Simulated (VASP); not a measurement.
# BP (F-43m) under biaxial strain in the (111) plane

Wanted: the response of BP to biaxial strain in the (111) plane, as a table, with a fit that predicts a row left out.

Main program and level: VASP 6.6.1; LDA; plane waves and PAW (B, P), in the first sound run; inputs show where later runs differ.

**1. Set-up**

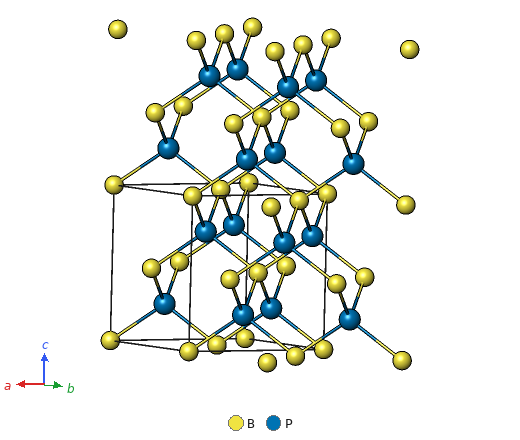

Start, viewed from a free direction; boron yellow, phosphorus blue. 1×2×2 cells are drawn. This picture shows the conventional cell, with its axes. Bonds to atoms that aren't drawn are left out. Some periodic images of atoms are drawn too.

Structure file:

```xyz
2
Lattice="0.0000 2.2690 2.2690 2.2690 0.0000 2.2690 2.2690 2.2690 0.0000" Properties=species:S:1:pos:R:3 pbc="T T T"
B     0.0000    0.0000    0.0000
P     1.1345    1.1345    1.1345
```

**2. Relax the crystal, LDA**

The series starts from the cell that this level prefers, so that zero strain is near zero stress.

This step took 2 runs in a row; the last is shown.

Level: LDA; plane waves and PAW (B, P).

INCAR reads:

```
SYSTEM = BP
PREC = Accurate
ENCUT = 480
EDIFF = 1E-07
NELM = 120
ISMEAR = 0
SIGMA = 0.02
LREAL = .FALSE.
ALGO = Normal
GGA = CA
NBANDS = 10
LASPH = .TRUE.
LORBIT = 11
LWAVE = .FALSE.
LCHARG = .FALSE.
KPAR = 12
IBRION = 2
NSW = 40
ISIF = 3
EDIFFG = -0.005
POTIM = 0.4
```

POSCAR reads:

```
BP
1.0
    0.0000000000      2.2448005768      2.2448005768
    2.2448005768      0.0000000000      2.2448005768
    2.2448005768      2.2448005768      0.0000000000
B P
1 1
Direct
    0.0000000000      0.0000000000      0.0000000000
    0.2500000000      0.2500000000      0.2500000000
```

KPOINTS reads:

```
Automatic mesh
0
Gamma
11 11 11
0 0 0
```

Potentials, in the order of the species: B and P (LDA family, release 64).

On the command line:

```sh
$ mpirun -np 12 vasp_std
```

Log:

```text
[banner, memory and clock lines left out]
running   12 mpi-ranks, on    1 nodes
[...]
|                                                                             |
|           W    W    AA    RRRRR   N    N  II  N    N   GGGG   !!!           |
|           W    W   A  A   R    R  NN   N  II  NN   N  G    G  !!!           |
|           W    W  A    A  R    R  N N  N  II  N N  N  G       !!!           |
|           W WW W  AAAAAA  RRRRR   N  N N  II  N  N N  G  GGG   !            |
|           WW  WW  A    A  R   R   N   NN  II  N   NN  G    G                |
|           W    W  A    A  R    R  N    N  II  N    N   GGGG   !!!           |
|                                                                             |
|     For optimal performance we recommend to set                             |
|       NCORE = 2 up to number-of-cores-per-socket                            |
|     NCORE specifies how many cores store one orbital (NPAR=cpu/NCORE).      |
|     This setting can greatly improve the performance of VASP for DFT.       |
[...]
|     Unfortunately you need to use the default for GW and RPA                |
|     calculations (for HF NCORE is supported but not extensively tested      |
|     yet).                                                                   |
|                                                                             |

 LDA part: xc-table for (Slater(with rela. corr.)+CA(PZ))
 , standard interpolation
 POSCAR, INCAR and KPOINTS ok, starting setup
[...]
entering main loop
       N       E                     dE             d eps       ncg     rms          rms(c)
DAV:   1     0.771284084364E+01    0.77128E+01   -0.39718E+03  1120   0.680E+02
DAV:   2    -0.147837503994E+02   -0.22497E+02   -0.21399E+02  1566   0.111E+02
DAV:   3    -0.152987166902E+02   -0.51497E+00   -0.51420E+00  1370   0.160E+01
DAV:   4    -0.153005216122E+02   -0.18049E-02   -0.18045E-02  1412   0.108E+00
[...]
DAV:  11    -0.143991051354E+02   -0.18618E-05   -0.59788E-06  1404   0.135E-02    0.373E-02
DAV:  12    -0.143991048169E+02    0.31846E-06   -0.19057E-06  1274   0.627E-03    0.890E-03
DAV:  13    -0.143991048240E+02   -0.71153E-08   -0.64783E-08   640   0.170E-03
   1 F= -.14399105E+02 E0= -.14399105E+02  d E =-.143991E+02
[...]
reached required accuracy - stopping structural energy minimisation
```

Wall time 2.4 s (12 MPI ranks of AMD EPYC 7R43, shared host); peak memory 1.2 GiB.

Lines that name or quote the potential files are left out of all logs, and their timing lines are given in words.

From OUTCAR (step 2):

```text
  Total        0.0006740      0.0006740      0.0006740     -0.0000000      0.0000000      0.0000000
  in kB        0.0477292      0.0477292      0.0477292     -0.0000000      0.0000000      0.0000000
  external PRESSURE =       0.0477292 kB  Pullay stress =       0.0000000 kB

 POSITION                                       TOTAL-FORCE (eV/Angst)
 -----------------------------------------------------------------------------------
      0.00000      0.00000      0.00000        -0.000000     -0.000000      0.000000
      1.12240      1.12240      1.12240         0.000000      0.000000     -0.000000
 -----------------------------------------------------------------------------------
    total drift:                                0.000000      0.000000      0.000000

  FREE ENERGIE OF THE ION-ELECTRON SYSTEM (eV)
  ---------------------------------------------------
  free  energy   TOTEN  =       -14.3991048240 eV

  energy  without entropy=      -14.3991048240  energy(sigma->0) =      -14.39910482

 reached required accuracy - stopping structural energy minimisation

[... 3 further parts left out ...]
[key lines of the parts left out:]
E-fermi :   7.8723
```

Read from the output:

- energy(sigma→0) of the program: -14.3991 eV
- stress, compression positive: 0.00 along [111], 0.00 across it (mean), GPa
- volume: 22.624 Å³
- ionic steps: 1

**3. Strain along the normal, LDA**

One member in full: the plane is strained by -1.5 %, and the strain along the normal is moved by secant steps until the normal stress is under 0.012 GPa or five steps are spent; the atoms relax at each step.

This step took 3 runs, each at a new trial strain with the atoms of the one before; the last is shown.

Level: LDA; plane waves and PAW (B, P); cell typed or built by script.

Changes to INCAR since step 2:

```diff
@@ -15,7 +15,7 @@
 LCHARG = .FALSE.
-KPAR = 12
-IBRION = 2
-NSW = 40
-ISIF = 3
-EDIFFG = -0.005
-POTIM = 0.4
+KPAR = 3
+IBRION = 1
+NSW = 25
+ISIF = 2
+EDIFFG = -0.004
+POTIM = 0.3
```

POSCAR reads:

```
BP
1.0
    0.0273633910      2.2384919590      2.2384919590
    2.2384919590      0.0273633910      2.2384919590
    2.2384919590      2.2384919590      0.0273633910
B P
1 1
Direct
    0.0005465136      0.0005465136      0.0005465136
    0.2494534864      0.2494534864      0.2494534864
```

KPOINTS is that of step 2.

On the command line:

```sh
$ mpirun -np 3 vasp_std
```

Log:

```text
[banner, memory and clock lines left out]
running    3 mpi-ranks, on    1 nodes
[...]
LDA part: xc-table for (Slater(with rela. corr.)+CA(PZ))
 , standard interpolation
 POSCAR, INCAR and KPOINTS ok, starting setup
[...]
entering main loop
       N       E                     dE             d eps       ncg     rms          rms(c)
DAV:   1     0.678416963424E+01    0.67842E+01   -0.39338E+03  2928   0.684E+02
DAV:   2    -0.148201042705E+02   -0.21604E+02   -0.20402E+02  4112   0.109E+02
DAV:   3    -0.153509001321E+02   -0.53080E+00   -0.52952E+00  3518   0.159E+01
DAV:   4    -0.153531527104E+02   -0.22526E-02   -0.22522E-02  3628   0.116E+00
[...]
DAV:  11    -0.143834075952E+02   -0.17059E-05   -0.64796E-06  3572   0.141E-02    0.383E-02
DAV:  12    -0.143834073464E+02    0.24874E-06   -0.17607E-06  3316   0.623E-03    0.997E-03
DAV:  13    -0.143834073509E+02   -0.44600E-08   -0.55756E-08  1628   0.164E-03
   1 F= -.14383407E+02 E0= -.14383407E+02  d E =-.143834E+02
 BRION: g(F)=  0.111E-04 g(S)=  0.000E+00
[...]
N       E                     dE             d eps       ncg     rms          rms(c)
DAV:   1    -0.143834117492E+02   -0.44028E-05   -0.24519E-04  2946   0.104E-01    0.609E-03
DAV:   2    -0.143834120191E+02   -0.26984E-06   -0.56809E-06  3706   0.187E-02    0.270E-03
DAV:   3    -0.143834119066E+02    0.11247E-06   -0.21569E-07  3256   0.308E-03    0.733E-04
DAV:   4    -0.143834119055E+02    0.11315E-08   -0.30145E-08  1582   0.125E-03
   2 F= -.14383412E+02 E0= -.14383412E+02  d E =-.455459E-05
 BRION: g(F)=  0.346E-06 g(S)=  0.000E+00 retain N=  1 mean eig= 0.85
 eig:   0.850
 reached required accuracy - stopping structural energy minimisation
```

Wall time 12 s (3 MPI ranks); peak memory 0.33 GiB; 32 s of CPU time.

From OUTCAR (step 3):

```text
  Total        0.6886419      0.6886419      0.6886419     -0.3440373     -0.3440373     -0.3440373
  in kB       50.1007408     50.1007408     50.1007408    -25.0297317    -25.0297317    -25.0297317
  external PRESSURE =      50.1007408 kB  Pullay stress =       0.0000000 kB

 POSITION                                       TOTAL-FORCE (eV/Angst)
 -----------------------------------------------------------------------------------
      0.00269      0.00269      0.00269        -0.001412     -0.001412     -0.001412
      1.12339      1.12339      1.12339         0.001412      0.001412      0.001412
 -----------------------------------------------------------------------------------
    total drift:                               -0.000062     -0.000062     -0.000062

  FREE ENERGIE OF THE ION-ELECTRON SYSTEM (eV)
  ---------------------------------------------------
  free  energy   TOTEN  =       -14.3834119055 eV

  energy  without entropy=      -14.3834119055  energy(sigma->0) =      -14.38341191

[... 1 part as in an earlier step ...]

[... 3 further parts left out ...]
[key lines of the parts left out:]
E-fermi :   8.2885
```

This run gave:

* energy(sigma→0) of the program: -14.3834 eV
* stress, compression positive: 0.00 along [111], 7.51 across it (mean), GPa
* ionic steps: 2

**4. Band edges, TB-mBJ with spin-orbit coupling**

Short lines in KPOINTS_OPT sample the zone centre along and across the axis, for masses, and the other valleys.

Level: TB-mBJ, spin-orbit coupling; plane waves and PAW (B, P); cell typed or built by script.

INCAR reads:

```
SYSTEM = BP
PREC = Accurate
ENCUT = 480
EDIFF = 1E-06
NELM = 150
ISMEAR = 0
SIGMA = 0.02
LREAL = .FALSE.
ALGO = Normal
METAGGA = MBJ
LASPH = .TRUE.
LNONCOLLINEAR = .TRUE.
MAGMOM = 0 0 0 0 0 0
NBANDS = 18
GGA_COMPAT = .FALSE.
LSORBIT = .TRUE.
LWAVE = .FALSE.
LCHARG = .FALSE.
KPAR = 3
```

POSCAR reads:

```
BP
1.0
    0.0273633910      2.2384919590      2.2384919590
    2.2384919590      0.0273633910      2.2384919590
    2.2384919590      2.2384919590      0.0273633910
B P
1 1
Direct
    0.0005979136      0.0005979136      0.0005979136
    0.2494020864      0.2494020864      0.2494020864
```

KPOINTS reads:

```
Automatic mesh
0
Gamma
9 9 9
0 0 0
```

KPOINTS_OPT reads:

```
Line mode
6
Line-mode
Reciprocal
  0.00000000   0.00000000   0.00000000
  0.02069481   0.02069481   0.02069481

  0.00000000   0.00000000   0.00000000
 -0.01244197   0.01244197   0.00000000

  0.31000000   0.31000000   0.00000000
  0.50000000   0.50000000   0.00000000

  0.00000000   0.31000000   0.31000000
  0.00000000   0.50000000   0.50000000

  0.45000000   0.45000000   0.45000000
  0.50000000   0.50000000   0.50000000

  0.45000000   0.00000000   0.00000000
  0.50000000   0.00000000   0.00000000

  0.42500000   0.42500000   0.00000000
  0.42521775   0.44281335   0.01781335

  0.50000000   0.50000000   0.50000000
  0.48755803   0.51244197   0.50000000
```

On the command line:

```sh
$ mpirun -np 3 vasp_ncl
```

Log:

```text
[banner, memory and clock lines left out]
running    3 mpi-ranks, on    1 nodes
[...]
|                                                                             |
|               ----> ADVICE to this user running VASP <----                  |
|                                                                             |
|     You enforced a specific xc type in the INCAR file but a different       |
|     [... a line on the potential file left out ...]
|     I HOPE YOU KNOW WHAT YOU ARE DOING!                                     |
|                                                                             |

 LDA part: xc-table for (None), standard interpolation
 POSCAR, INCAR and KPOINTS ok, starting setup
[...]
entering main loop
       N       E                     dE             d eps       ncg     rms          rms(c)
DAV:   1     0.862429362070E+01    0.86243E+01   -0.33529E+03  5940   0.760E+02
DAV:   2    -0.175030831647E+02   -0.26127E+02   -0.24009E+02  8192   0.143E+02
DAV:   3    -0.184694297422E+02   -0.96635E+00   -0.95787E+00  7496   0.230E+01
DAV:   4    -0.184733190470E+02   -0.38893E-02   -0.38875E-02  7268   0.174E+00
[...]
DAV:  27    -0.155599083481E+02   -0.10742E-05   -0.42713E-12  3024   0.207E-05    0.268E-05
DAV:  28    -0.155599122197E+02   -0.38716E-05   -0.18043E-12  3024   0.147E-05    0.355E-06
DAV:  29    -0.155599130474E+02   -0.82770E-06   -0.71846E-13  3024   0.102E-05
   1 F= -.15559913E+02 E0= -.15559913E+02  d E =-.188633E-45  mag=    -0.0000     0.0000     0.0000
 Start KPOINTS_OPT (optional k-point list driver)
k-point batch [1-48\48]
       N       E                     dE             ncg
DAV:   1     0.225108996531E+04   -0.79395E+04     1728
DAV:   2     0.895483732037E+03   -0.13556E+04     2418
DAV:   3     0.848013228008E+03   -0.47471E+02     2216
DAV:   4     0.847794531055E+03   -0.21870E+00     2112
DAV:   5     0.847792881755E+03   -0.16493E-02     2196
DAV:   6     0.847792861605E+03   -0.20151E-04     2078
DAV:   7     0.847792861282E+03   -0.32313E-06     1780
```

Elapsed: 2.5 min, on 3 MPI ranks; peak memory 0.88 GiB; 7.3 min of CPU time.

OUTCAR, selected parts (step 4):

```text
  LATTYP: Found a trigonal (rhomboedric) cell.
 ALAT       =     3.1658239459
 COS(alpha) =     0.5121857620

 Subroutine GETGRP returns: Found  6 space group operations
 (whereof  6 operations were pure point group operations)

The static configuration has the point symmetry C_3v.

 Found    165 irreducible k-points:

   k-points           NKPTS =    165   k-points in BZ     NKDIM =    165   number of bands    NBANDS=     18

   dimension x,y,z NGX =    24 NGY =   24 NGZ =   24
   dimension x,y,z NGXF=    48 NGYF=   48 NGZF=   48

   ENCUT  =  480.0 eV  35.28 Ry    5.94 a.u.   5.66  5.66  5.66*2*pi/ulx,y,z

   NELECT =       8.0000    total number of electrons

 E-fermi :   8.1482

 k-point     1 :       0.0000    0.0000    0.0000
  band No.  band energies     occupation
    ...
      4       7.7306      1.00000
      5       7.9284      1.00000
      6       7.9284      1.00000
      7       7.9541      1.00000
      8       7.9541      1.00000
      9      12.0106      0.00000
     10      12.0106      0.00000
     11      12.3332      0.00000
     12      12.3332      0.00000
     13      12.3613      0.00000
    ...

 k-point     2 :       0.1111    0.0000   -0.0000
  band No.  band energies     occupation
    ...
      4       6.4547      1.00000
      5       7.4270      1.00000
      6       7.4290      1.00000
      7       7.5993      1.00000
      8       7.5995      1.00000
      9      12.5014      0.00000
     10      12.5126      0.00000
     11      12.7552      0.00000
     12      12.7681      0.00000
     13      12.8458      0.00000
    ...

  Total        3.4450928      3.4450928      3.4450928     -0.3495378     -0.3495378     -0.3495378
  in kB      250.6407292    250.6407292    250.6407292    -25.4299140    -25.4299140    -25.4299140
  external PRESSURE =     250.6407292 kB  Pullay stress =       0.0000000 kB

 POSITION                                       TOTAL-FORCE (eV/Angst)
 -----------------------------------------------------------------------------------
      0.00269      0.00269      0.00269        -0.175029     -0.175029     -0.175029
      1.12339      1.12339      1.12339         0.175029      0.175029      0.175029
 -----------------------------------------------------------------------------------
    total drift:                                0.035599      0.035599      0.035599

  FREE ENERGIE OF THE ION-ELECTRON SYSTEM (eV)
  ---------------------------------------------------
  free  energy   TOTEN  =       -15.5599130474 eV

  energy  without entropy=      -15.5599130474  energy(sigma->0) =      -15.55991305

 Spin-Orbit-Coupling matrix elements
 Ion:    1  E_soc:     -0.0000036
 Ion:    2  E_soc:     -0.0008163

[... 1 part as in an earlier step ...]

[... 7 further parts left out ...]
```

**5. Band edges, r2SCAN with spin-orbit coupling**

Short lines in KPOINTS_OPT sample the zone centre along and across the axis, for masses, and the other valleys.

Level: r2SCAN, spin-orbit coupling; plane waves and PAW (B, P); cell typed or built by script.

Changes to INCAR since step 4:

```diff
@@ -4,3 +4,3 @@
 EDIFF = 1E-06
-NELM = 150
+NELM = 100
 ISMEAR = 0
@@ -9,3 +9,3 @@
 ALGO = Normal
-METAGGA = MBJ
+METAGGA = R2SCAN
 LASPH = .TRUE.
```

POSCAR is that of step 4.

KPOINTS is that of step 4.

KPOINTS_OPT is that of step 4.

On the command line:

```sh
$ mpirun -np 3 vasp_ncl
```

Log:

```text
[banner, memory and clock lines left out]
running    3 mpi-ranks, on    1 nodes
[...]
[... a notice as in an earlier step ...]

 LDA part: xc-table for (None), standard interpolation
 POSCAR, INCAR and KPOINTS ok, starting setup
[...]
entering main loop
       N       E                     dE             d eps       ncg     rms          rms(c)
DAV:   1    -0.323789770923E+02   -0.32379E+02   -0.34415E+03  5940   0.775E+02
DAV:   2    -0.597990175795E+02   -0.27420E+02   -0.25240E+02  8162   0.149E+02
DAV:   3    -0.608534771376E+02   -0.10545E+01   -0.10448E+01  7608   0.249E+01
DAV:   4    -0.608596876927E+02   -0.62106E-02   -0.62072E-02  7306   0.232E+00
[...]
DAV:  10    -0.588862729865E+02   -0.97914E-04   -0.28825E-05  7042   0.594E-02    0.624E-02
DAV:  11    -0.588862959535E+02   -0.22967E-04   -0.22586E-05  6722   0.468E-02    0.175E-02
DAV:  12    -0.588862964742E+02   -0.52070E-06   -0.16934E-06  7132   0.159E-02
   1 F= -.58886296E+02 E0= -.58886296E+02  d E =-.671386E-27  mag=     0.0000    -0.0000    -0.0000
 Start KPOINTS_OPT (optional k-point list driver)
k-point batch [1-48\48]
       N       E                     dE             ncg
DAV:   1     0.226136324794E+04   -0.79292E+04     1728
DAV:   2     0.891172072761E+03   -0.13702E+04     2428
DAV:   3     0.841342847761E+03   -0.49829E+02     2204
DAV:   4     0.841008475661E+03   -0.33437E+00     2164
DAV:   5     0.841004396230E+03   -0.40794E-02     2208
DAV:   6     0.841004320763E+03   -0.75468E-04     2204
DAV:   7     0.841004319102E+03   -0.16610E-05     1932
DAV:   8     0.841004319050E+03   -0.51380E-07     1468
```

Wall time 4.4 min (3 MPI ranks); peak memory 0.82 GiB.

[end of part 1 of 2]

[Lines on the potential files, build, host, timing and source positions are cut from VASP's logs without a mark.]

[Logs are printed without paths, hosts, clocks, repeated set-up lines and the standing remarks that a program may print on its own settings, such as how far it seeks lower states.]

[Hosts, paths, dates, database ids (printed as entryN), source tags and the programs' standing remarks are cut or masked in the printed files.]

[In band tables of VASP the shares of atoms and orbitals are scaled to a sum of 1 inside the atoms' spheres.]
